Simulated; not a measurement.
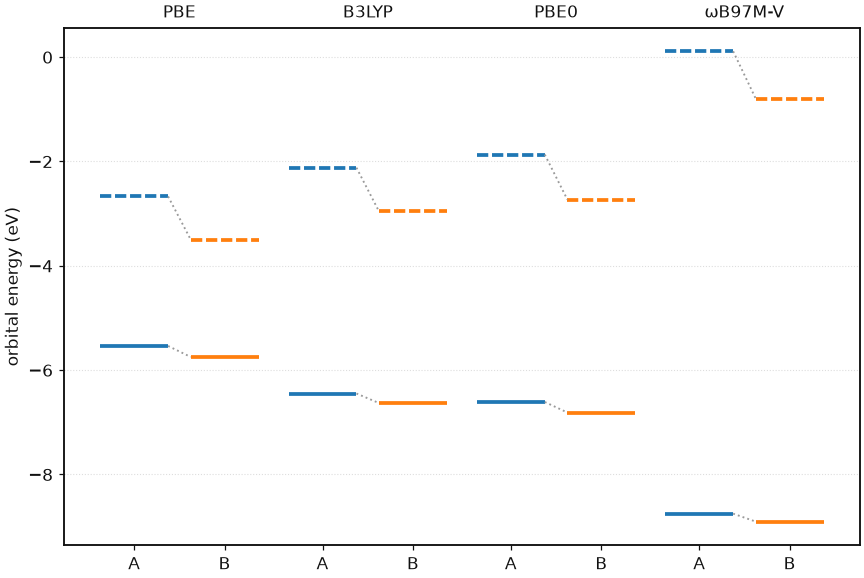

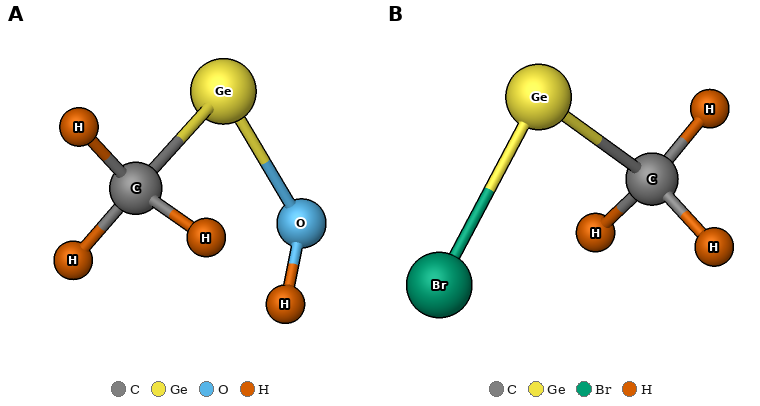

One change: A, CH₄GeO (SMILES [CH3][Ge][OH]), becomes B, CH₃BrGe (SMILES [CH3][Ge][Br]). OH on Ge is replaced by Br. HOMO (solid) and LUMO (dashed) computed in def2-TZVPP at PBE0-D4/def2-TZVP geometries, both minima by their frequencies, gas phase. Empty levels above zero depend strongly on the basis.

**What does the change do to HOMO and LUMO?**

PBE: the HOMO falls by 0.21 eV, the LUMO falls by 0.83 eV, and the separation goes from 2.87 to 2.25 eV. B3LYP: the HOMO falls by 0.18 eV, the LUMO falls by 0.84 eV, and the separation goes from 4.33 to 3.67 eV. PBE0: the HOMO falls by 0.20 eV, the LUMO falls by 0.86 eV, and the separation goes from 4.74 to 4.08 eV. ωB97M-V: the HOMO falls by 0.15 eV, the LUMO falls by 0.91 eV, and the separation goes from 8.86 to 8.11 eV.

**Do the functionals agree on the effect?**

They agree on the direction for both levels; the HOMO shift lies between −0.21 and −0.15 eV and the LUMO shift between −0.91 and −0.83 eV, while the separations themselves differ by up to 6.0 eV between functionals.
